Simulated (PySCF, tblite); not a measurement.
# C2H3F3S2: changes of charge, electronic excitations, EPR parameters, part 3 of 4

tblite 0.8.0 and PySCF 2.14.0. Atoms count from 0. The steps go on from the part before.

## (16) EPR parameters (C₂H₃F₃S₂+ (doublet), C[S+]SC(F)(F)F): UKS B3LYP, pcH-1 on C F H S

What the job is given:

```
{"job": {"kind": "epr", "basis": "pcH-1"}, "charge": 1, "multiplicity": 2}
C      1.506160     0.543485    -0.039341
S      1.033064    -0.235014    -1.589517
S     -0.890990    -0.817015    -1.517343
C     -1.515628    -0.443835     0.241421
F     -2.741611    -0.869742     0.237834
F     -0.787686    -1.093326     1.112818
F     -1.456188     0.843872     0.461312
H      1.444779    -0.176807     0.788557
H      0.889081     1.433655     0.148079
H      2.553487     0.832768    -0.217638
```

With the program's defaults for keys left out, this is: UKS B3LYP, pcH-1 on C F H S, non-relativistic, mean-field spin-orbit, GIAO.

The program printed:

```text
UKS, coarse grid
  cycle   1  E = -1173.44827024  |g| = 7.26e-01
  cycle   2  E = -1173.17578702  |g| = 1.21e+00
  cycle   3  E = -1173.62414638  |g| = 8.30e-02
  cycle   4  E = -1173.62436079  |g| = 7.22e-02
  cycle   5  E = -1173.62706684  |g| = 1.89e-02
  cycle   6  E = -1173.62722926  |g| = 3.80e-03
  cycle   7  E = -1173.62723623  |g| = 1.68e-03
  cycle   8  E = -1173.62723761  |g| = 4.25e-04
UKS, final grid
  cycle   1  E = -1173.62718317  |g| = 5.70e-04
  cycle   2  E = -1173.62718303  |g| = 8.88e-04
  cycle   3  E = -1173.62718329  |g| = 8.34e-05
  cycle   4  E = -1173.62718329  |g| = 4.19e-05
  cycle   5  E = -1173.62718329  |g| = 1.84e-05
E = -1173.62718329 Eh   <S^2> = 0.7532 (exact 0.7500)
g shifts (ppm)      1          2          3
  rmc          -266       -266       -266
  gc             -2         63         52
  oz_so        -253      18678      27964
  total        -520      18475      27751
hyperfine (MHz)  atom isotope    a_iso     a_fc   dipolar eigenvalues
    0   13C      -9.60      -9.85     -2.42     -1.01      3.43
    1   33S      24.29      23.83    -62.24    -59.48    121.72
    2   33S      16.21      15.70    -48.32    -44.74     93.07
    3   13C      -9.24      -9.22     -0.21     -0.06      0.27
    4   19F      -3.83      -3.08    -12.86     -2.78     15.64
    5   19F      23.16      23.28    -13.52    -12.82     26.34
    6   19F      21.35      21.50    -11.39    -10.67     22.05
    7    1H      58.31      58.29     -3.53     -1.87      5.39
    8    1H      58.21      58.19     -3.56     -1.41      4.98
    9    1H      -1.99      -2.05     -3.03     -2.47      5.51
```

Wall time 48 s (1 thread of Arm Neoverse V1, shared host); peak memory 1.2 GiB.

Principal g values 2.00180, 2.02079, 2.03007; g(iso) = 2.01755, against 2.00232 for a free electron.

Hyperfine couplings; where a row names several nuclei, a(iso) is their mean (it holds for fast rotation or exchange) and the dipolar term the largest among them:

```tsv
nuclei	isotope	a(iso) (MHz)	a(iso) (G, at g = 2.0023)	largest dipolar term (MHz)
H7, H8, H9	1H	38.2	13.6	5.5
S1	33S	24.3	8.7	121.7
S2	33S	16.2	5.8	93.1
F4, F5, F6	19F	13.6	4.8	26.3
C0	13C	-9.6	-3.4	3.4
C3	13C	-9.2	-3.3	0.3
```

Mulliken spin populations:

```tsv
atom	value (e)
C0	-0.02
S1	0.56
S2	0.42
C3	-0.01
F4	0.00
F5	0.00
F6	0.00
H7	0.02
H8	0.02
H9	0.00
```

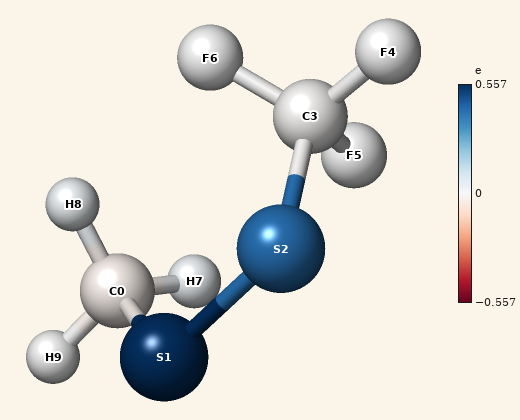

Mulliken spin populations, as colours on the atoms.

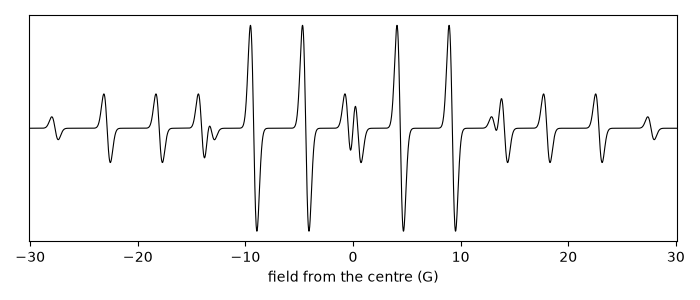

First-order isotropic spectrum (first derivative, main isotopes with spin only, couplings over 0.8 MHz, Gaussian width 0.3 G; couplings of the frozen geometry, rotation of groups not averaged beyond the rows shown).

## (17) Spectra of the species

What the job is given:

```
{"job": {"kind": "rx", "dirs": [1], "geom": {"xc": "PBE0", "basis": "def2-SVP", "d3": "d3bj", "grid": 1}, "hess": 1, "level": {"xc": "wB97X", "basis": "ma-def2-TZVP", "d3": "d3bj"}, "spectra": true}, "charge": 0, "multiplicity": 1}
C      1.849421     0.262751    -0.113994
S      0.622669     0.351796    -1.443080
S     -0.690029    -1.139644    -0.916114
C     -1.800467    -0.227221     0.209098
F     -2.716775    -1.090575     0.632148
F     -1.157019     0.257923     1.270003
F     -2.410550     0.787302    -0.379837
H      2.363588    -0.707562    -0.114999
H      1.381026     0.453588     0.859701
H      2.575673     1.061115    -0.330103
```

The program printed:

```text
uv CSSC(F)(F)F +0: TDDFT PBE0/def2-SVPD, vertical, gas phase, core orbitals frozen in the response
epr C[S+]SC(F)(F)F +1: UKS B3LYP, pcH-1 on C F H S, non-relativistic, mean-field spin-orbit, GIAO
```

Wall time 68 s (1 thread of Arm Neoverse V1, shared host); peak memory 1.2 GiB.

This step only lists the spectra that were run on the species above.

## (18) Single point (C₂H₃F₃S₂): BP86-D3(BJ)/cc-pVDZ

Geometry: PBE0-D3(BJ)/def2-SVP.

The job, as its differences from that of step 17:

```diff
@@ -1,2 +1,2 @@
-{"job": {"kind": "rx", "dirs": [1], "geom": {"xc": "PBE0", "basis": "def2-SVP", "d3": "d3bj", "grid": 1}, "hess": 1, "level": {"xc": "wB97X", "basis": "ma-def2-TZVP", "d3": "d3bj"}, "spectra": true}, "charge": 0, "multiplicity": 1}
+{"job": {"kind": "sp", "xc": "BP86", "basis": "cc-pVDZ", "d3": "d3bj", "grid": 2}, "charge": 0, "multiplicity": 1}
 C      1.849421     0.262751    -0.113994
```

The program printed:

```text
coarse grid: 10544 points
cycle   1  E = -1173.8831603038  dE =  1.017e+00  |g| = 9.249e-01  |ddm| = 5.782e+00
cycle   2  E = -1173.4206342815  dE =  4.625e-01  |g| = 1.886e+00  |ddm| = 3.645e+00
cycle   3  E = -1174.0307190148  dE = -6.101e-01  |g| = 1.269e-01  |ddm| = 2.561e+00
cycle   4  E = -1174.0335798437  dE = -2.861e-03  |g| = 7.885e-02  |ddm| = 4.088e-01
cycle   5  E = -1174.0354414602  dE = -1.862e-03  |g| = 2.368e-02  |ddm| = 1.928e-01
cycle   6  E = -1174.0355993958  dE = -1.579e-04  |g| = 5.652e-03  |ddm| = 5.230e-02
cycle   7  E = -1174.0356056595  dE = -6.264e-06  |g| = 1.762e-03  |ddm| = 9.816e-03
final grid: 96840 points
cycle   8  E = -1174.0467218975  dE = -2.917e-05  |g| = 6.714e-03  |ddm| = 4.172e-02
cycle   9  E = -1174.0466936691  dE =  2.823e-05  |g| = 1.228e-02  |ddm| = 3.266e-02
cycle  10  E = -1174.0467328315  dE = -3.916e-05  |g| = 6.618e-04  |ddm| = 2.083e-02
cycle  11  E = -1174.0467329354  dE = -1.039e-07  |g| = 2.763e-04  |ddm| = 1.564e-03
cycle  12  E = -1174.0467329543  dE = -1.885e-08  |g| = 6.625e-05  |ddm| = 5.441e-04
cycle  13  E = -1174.0467329554  dE = -1.140e-09  |g| = 1.726e-05  |ddm| = 1.305e-04
converged SCF energy = -1174.0467329554
```

It took 9.7 s on 1 thread of Arm Neoverse V1, shared host; peak memory 1.2 GiB.

## (19) Single point (C₂H₃F₃S₂+ (doublet)): BP86-D3(BJ)/cc-pVDZ

Geometry: PBE0-D3(BJ)/def2-SVP, that of another charge or spin state.

The job, as its differences from that of step 18:

```diff
@@ -1,2 +1,2 @@
-{"job": {"kind": "sp", "xc": "BP86", "basis": "cc-pVDZ", "d3": "d3bj", "grid": 2}, "charge": 0, "multiplicity": 1}
+{"job": {"kind": "sp", "xc": "BP86", "basis": "cc-pVDZ", "d3": "d3bj", "grid": 2}, "charge": 1, "multiplicity": 2}
 C      1.849421     0.262751    -0.113994
```

The program printed:

```text
final grid: 96840 points
cycle   1  E = -1173.7038090822  dE =  1.492e-09  |g| = 4.847e-05  |ddm| = 2.412e-04
converged SCF energy = -1173.7038090822
```

Wall time 35 s (1 thread of Arm Neoverse V1, shared host); peak memory 0.62 GiB.

## (20) Single point (C₂H₃F₃S₂): BP86-D3(BJ)/cc-pVDZ

Geometry: PBE0-D3(BJ)/def2-SVP, that of another charge or spin state.

What the job is given:

```
{"job": {"kind": "sp", "xc": "BP86", "basis": "cc-pVDZ", "d3": "d3bj", "grid": 2}, "charge": 0, "multiplicity": 1}
C      1.506160     0.543485    -0.039341
S      1.033064    -0.235014    -1.589517
S     -0.890990    -0.817015    -1.517343
C     -1.515628    -0.443835     0.241421
F     -2.741611    -0.869742     0.237834
F     -0.787686    -1.093326     1.112818
F     -1.456188     0.843872     0.461312
H      1.444779    -0.176807     0.788557
H      0.889081     1.433655     0.148079
H      2.553487     0.832768    -0.217638
```

The program printed:

```text
coarse grid: 10544 points
cycle   1  E = -1173.8536666850  dE =  1.134e+00  |g| = 9.171e-01  |ddm| = 5.833e+00
cycle   2  E = -1173.4101261036  dE =  4.435e-01  |g| = 1.832e+00  |ddm| = 3.738e+00
cycle   3  E = -1174.0050782243  dE = -5.950e-01  |g| = 1.177e-01  |ddm| = 2.619e+00
cycle   4  E = -1174.0073170224  dE = -2.239e-03  |g| = 7.292e-02  |ddm| = 3.378e-01
cycle   5  E = -1174.0087516546  dE = -1.435e-03  |g| = 1.937e-02  |ddm| = 1.529e-01
cycle   6  E = -1174.0088623038  dE = -1.106e-04  |g| = 4.060e-03  |ddm| = 4.824e-02
cycle   7  E = -1174.0088664081  dE = -4.104e-06  |g| = 1.461e-03  |ddm| = 8.942e-03
final grid: 96840 points
cycle   8  E = -1174.0176058508  dE = -3.420e-05  |g| = 4.320e-03  |ddm| = 3.863e-02
cycle   9  E = -1174.0175971723  dE =  8.679e-06  |g| = 7.093e-03  |ddm| = 2.022e-02
cycle  10  E = -1174.0176100610  dE = -1.289e-05  |g| = 8.165e-04  |ddm| = 1.272e-02
cycle  11  E = -1174.0176102256  dE = -1.646e-07  |g| = 2.280e-04  |ddm| = 1.416e-03
cycle  12  E = -1174.0176102362  dE = -1.060e-08  |g| = 6.267e-05  |ddm| = 4.634e-04
cycle  13  E = -1174.0176102371  dE = -9.109e-10  |g| = 1.220e-05  |ddm| = 1.272e-04
converged SCF energy = -1174.0176102371
```

Wall time 10 s (1 thread of Arm Neoverse V1, shared host); peak memory 0.62 GiB.

## (21) Single point (C2H3F3S2+ (doublet), C[S+]SC(F)(F)F): BP86-D3(BJ)/cc-pVDZ

Geometry: PBE0-D3(BJ)/def2-SVP.

The job, as its differences from that of step 20:

```diff
@@ -1,2 +1,2 @@
-{"job": {"kind": "sp", "xc": "BP86", "basis": "cc-pVDZ", "d3": "d3bj", "grid": 2}, "charge": 0, "multiplicity": 1}
+{"job": {"kind": "sp", "xc": "BP86", "basis": "cc-pVDZ", "d3": "d3bj", "grid": 2}, "charge": 1, "multiplicity": 2}
 C      1.506160     0.543485    -0.039341
```

The program printed:

```text
final grid: 96840 points
cycle   1  E = -1173.6601710023  dE =  3.393e-02  |g| = 3.209e-01  |ddm| = 1.424e+00
cycle   2  E = -1173.5233433270  dE =  1.368e-01  |g| = 5.699e-01  |ddm| = 1.934e+00
cycle   3  E = -1173.7194588568  dE = -1.961e-01  |g| = 1.108e-01  |ddm| = 1.167e+00
cycle   4  E = -1173.7245940053  dE = -5.135e-03  |g| = 6.601e-02  |ddm| = 3.426e-01
cycle   5  E = -1173.7272906471  dE = -2.697e-03  |g| = 1.761e-02  |ddm| = 1.579e-01
cycle   6  E = -1173.7274583633  dE = -1.677e-04  |g| = 6.479e-03  |ddm| = 3.808e-02
cycle   7  E = -1173.7274773067  dE = -1.894e-05  |g| = 9.961e-04  |ddm| = 1.108e-02
cycle   8  E = -1173.7274777645  dE = -4.579e-07  |g| = 2.612e-04  |ddm| = 1.732e-03
cycle   9  E = -1173.7274777950  dE = -3.047e-08  |g| = 1.292e-04  |ddm| = 5.803e-04
cycle  10  E = -1173.7274778022  dE = -7.220e-09  |g| = 4.864e-05  |ddm| = 2.484e-04
converged SCF energy = -1173.7274778022
```

Run time: 12 s. Hardware: 1 thread of Arm Neoverse V1, shared host; peak memory 0.62 GiB.

## (22) Changes of charge: BP86-D3(BJ)/cc-pVDZ

This step combines the energies above: geometries from PBE0-D3(BJ)/def2-SVP, zero-point and thermal terms from PBE0-D3(BJ)/def2-SVP.

What the job is given:

```
{"job": {"kind": "rx", "dirs": [1], "geom": {"xc": "PBE0", "basis": "def2-SVP", "d3": "d3bj", "grid": 1}, "hess": 1, "level": {"xc": "BP86", "basis": "cc-pVDZ", "d3": "d3bj"}}, "charge": 0, "multiplicity": 1}
C      1.849421     0.262751    -0.113994
S      0.622669     0.351796    -1.443080
S     -0.690029    -1.139644    -0.916114
C     -1.800467    -0.227221     0.209098
F     -2.716775    -1.090575     0.632148
F     -1.157019     0.257923     1.270003
F     -2.410550     0.787302    -0.379837
H      2.363588    -0.707562    -0.114999
H      1.381026     0.453588     0.859701
H      2.575673     1.061115    -0.330103
```

Output (the driver's rows laid out field by field):

```text
ionisation and electron attachment, BP86-D3(BJ)/cc-pVDZ // PBE0-D3(BJ)/def2-SVP

row 1
  change                  oxidation
  charge                  1
  multiplicity            2
  vertical_ev             9.3314
  vertical_s2             0.752
  formula                 C2H3F3S2
  smiles                  C[S+]SC(F)(F)F
  kept                    yes
  pieces                  1
  point_group             C1
  adiabatic_electronic_ev 8.6874
  adiabatic_ev            8.683
  free_energy_ev          8.6644
  s2                      0.752
  bonds_moved             2 3 1.825 1.903; 1 2 2.056 2.011; 3 4 1.328 1.298; 3 5 1.332 1.308
  spin_on                 1 S 0.533; 2 S 0.427
  charge_moved            1 S 0.375; 2 S 0.255
  vertical_back_ev        7.8949
  relaxation_parent_ev    0.7925
  relaxation_ion_ev       0.6441
  reorganisation_ev       1.4366
```

Wall time 67 s (1 thread of Arm Neoverse V1, shared host); peak memory 0.62 GiB.

Energy taken up on oxidation, or given off on reduction (eV; adiabatic with zero-point energy):

```tsv
change	product	vertical	adiabatic	free energy	reorganisation	⟨S²⟩
oxidation (multiplicity 2)	C[S+]SC(F)(F)F	9.33	8.68	8.66	1.44	0.75
```

On oxidation to multiplicity 2 charge changes most on S1 (+0.38 e), S2 (+0.26 e); the spin sits on S1 (0.53), S2 (0.43); the bond S2–C3 goes from 1.825 to 1.903 Å.

## (23) Single point (C₂H₃F₃S₂): HF/ma-def2-TZVP

Geometry: PBE0-D3(BJ)/def2-SVP.

The job, as its differences from that of step 22:

```diff
@@ -1,2 +1,2 @@
-{"job": {"kind": "rx", "dirs": [1], "geom": {"xc": "PBE0", "basis": "def2-SVP", "d3": "d3bj", "grid": 1}, "hess": 1, "level": {"xc": "BP86", "basis": "cc-pVDZ", "d3": "d3bj"}}, "charge": 0, "multiplicity": 1}
+{"job": {"kind": "sp", "xc": "HF", "basis": "ma-def2-TZVP", "grid": 2}, "charge": 0, "multiplicity": 1}
 C      1.849421     0.262751    -0.113994
```

The program printed:

```text
final grid: 96840 points
cycle   1  E = -1170.8334076657  dE =  1.292e+00  |g| = 1.005e+00  |ddm| = 2.380e+00
cycle   2  E = -1170.9744939436  dE = -1.411e-01  |g| = 6.716e-01  |ddm| = 9.448e-01
cycle   3  E = -1171.0479438115  dE = -7.345e-02  |g| = 7.411e-02  |ddm| = 3.646e-01
cycle   4  E = -1171.0501756671  dE = -2.232e-03  |g| = 2.458e-02  |ddm| = 1.112e-01
cycle   5  E = -1171.0504187841  dE = -2.431e-04  |g| = 5.822e-03  |ddm| = 3.600e-02
cycle   6  E = -1171.0504390360  dE = -2.025e-05  |g| = 1.820e-03  |ddm| = 1.210e-02
cycle   7  E = -1171.0504408382  dE = -1.802e-06  |g| = 5.438e-04  |ddm| = 3.643e-03
cycle   8  E = -1171.0504410272  dE = -1.890e-07  |g| = 1.514e-04  |ddm| = 1.252e-03
cycle   9  E = -1171.0504410444  dE = -1.725e-08  |g| = 5.745e-05  |ddm| = 3.737e-04
cycle  10  E = -1171.0504410469  dE = -2.486e-09  |g| = 1.707e-05  |ddm| = 1.564e-04
converged SCF energy = -1171.0504410469
```

Run time: 7 s. Hardware: 1 thread of Arm Neoverse V1, shared host; peak memory 0.93 GiB.

## (24) Single point (C2H3F3S2+ (doublet)): HF/ma-def2-TZVP

Geometry: PBE0-D3(BJ)/def2-SVP, that of another charge or spin state.

The job, as its differences from that of step 23:

```diff
@@ -1,2 +1,2 @@
-{"job": {"kind": "sp", "xc": "HF", "basis": "ma-def2-TZVP", "grid": 2}, "charge": 0, "multiplicity": 1}
+{"job": {"kind": "sp", "xc": "HF", "basis": "ma-def2-TZVP", "grid": 2}, "charge": 1, "multiplicity": 2}
 C      1.849421     0.262751    -0.113994
```

The program printed:

```text
final grid: 96840 points
cycle   1  E = -1170.7288452182  dE = -1.051e-09  |g| = 1.760e-05  |ddm| = 4.287e-05
converged SCF energy = -1170.7288452182
```

Wall time 34 s (1 thread of Arm Neoverse V1, shared host); peak memory 0.93 GiB.

## (25) Single point (C₂H₃F₃S₂): HF/ma-def2-TZVP

Geometry: PBE0-D3(BJ)/def2-SVP, that of another charge or spin state.

What the job is given:

```
{"job": {"kind": "sp", "xc": "HF", "basis": "ma-def2-TZVP", "grid": 2}, "charge": 0, "multiplicity": 1}
C      1.506160     0.543485    -0.039341
S      1.033064    -0.235014    -1.589517
S     -0.890990    -0.817015    -1.517343
C     -1.515628    -0.443835     0.241421
F     -2.741611    -0.869742     0.237834
F     -0.787686    -1.093326     1.112818
F     -1.456188     0.843872     0.461312
H      1.444779    -0.176807     0.788557
H      0.889081     1.433655     0.148079
H      2.553487     0.832768    -0.217638
```

The program printed:

```text
final grid: 96840 points
cycle   1  E = -1170.7972837660  dE =  1.467e+00  |g| = 1.018e+00  |ddm| = 2.419e+00
cycle   2  E = -1170.9405365660  dE = -1.433e-01  |g| = 6.826e-01  |ddm| = 9.667e-01
cycle   3  E = -1171.0191271613  dE = -7.859e-02  |g| = 7.270e-02  |ddm| = 3.947e-01
cycle   4  E = -1171.0213409091  dE = -2.214e-03  |g| = 2.288e-02  |ddm| = 1.063e-01
cycle   5  E = -1171.0215732661  dE = -2.324e-04  |g| = 5.758e-03  |ddm| = 3.556e-02
cycle   6  E = -1171.0215947683  dE = -2.150e-05  |g| = 1.751e-03  |ddm| = 1.177e-02
cycle   7  E = -1171.0215966569  dE = -1.889e-06  |g| = 5.704e-04  |ddm| = 3.948e-03
cycle   8  E = -1171.0215968752  dE = -2.184e-07  |g| = 1.818e-04  |ddm| = 1.389e-03
cycle   9  E = -1171.0215968977  dE = -2.244e-08  |g| = 7.383e-05  |ddm| = 4.181e-04
cycle  10  E = -1171.0215969018  dE = -4.131e-09  |g| = 2.082e-05  |ddm| = 2.061e-04
converged SCF energy = -1171.0215969018
```

It took 6.8 s on 1 thread of Arm Neoverse V1, shared host; peak memory 0.93 GiB.

## (26) Single point (C₂H₃F₃S₂+ (doublet), C[S+]SC(F)(F)F): HF/ma-def2-TZVP

Geometry: PBE0-D3(BJ)/def2-SVP.

The job, as its differences from that of step 25:

```diff
@@ -1,2 +1,2 @@
-{"job": {"kind": "sp", "xc": "HF", "basis": "ma-def2-TZVP", "grid": 2}, "charge": 0, "multiplicity": 1}
+{"job": {"kind": "sp", "xc": "HF", "basis": "ma-def2-TZVP", "grid": 2}, "charge": 1, "multiplicity": 2}
 C      1.506160     0.543485    -0.039341
```

The program printed:

```text
final grid: 96840 points
cycle   1  E = -1170.7362635772  dE = -3.731e-02  |g| = 9.908e-02  |ddm| = 4.477e-01
cycle   2  E = -1170.7414849741  dE = -5.221e-03  |g| = 4.741e-02  |ddm| = 1.535e-01
cycle   3  E = -1170.7427101690  dE = -1.225e-03  |g| = 1.568e-02  |ddm| = 4.412e-02
cycle   4  E = -1170.7431851636  dE = -4.750e-04  |g| = 7.554e-03  |ddm| = 3.716e-02
cycle   5  E = -1170.7433064492  dE = -1.213e-04  |g| = 4.223e-03  |ddm| = 1.656e-02
cycle   6  E = -1170.7433806712  dE = -7.422e-05  |g| = 3.486e-03  |ddm| = 1.112e-02
cycle   7  E = -1170.7434554719  dE = -7.480e-05  |g| = 2.599e-03  |ddm| = 1.412e-02
cycle   8  E = -1170.7435291763  dE = -7.370e-05  |g| = 1.373e-03  |ddm| = 2.205e-02
cycle   9  E = -1170.7435478925  dE = -1.872e-05  |g| = 5.747e-04  |ddm| = 1.313e-02
cycle  10  E = -1170.7435498328  dE = -1.940e-06  |g| = 2.760e-04  |ddm| = 4.090e-03
cycle  11  E = -1170.7435501295  dE = -2.967e-07  |g| = 1.281e-04  |ddm| = 1.367e-03
cycle  12  E = -1170.7435501753  dE = -4.579e-08  |g| = 7.403e-05  |ddm| = 4.473e-04
cycle  13  E = -1170.7435501913  dE = -1.600e-08  |g| = 3.501e-05  |ddm| = 2.468e-04
cycle  14  E = -1170.7435501952  dE = -3.899e-09  |g| = 1.829e-05  |ddm| = 1.432e-04
converged SCF energy = -1170.7435501952
```

Wall time 13 s (1 thread of Arm Neoverse V1, shared host); peak memory 0.93 GiB.

[end of part 3 of 4]
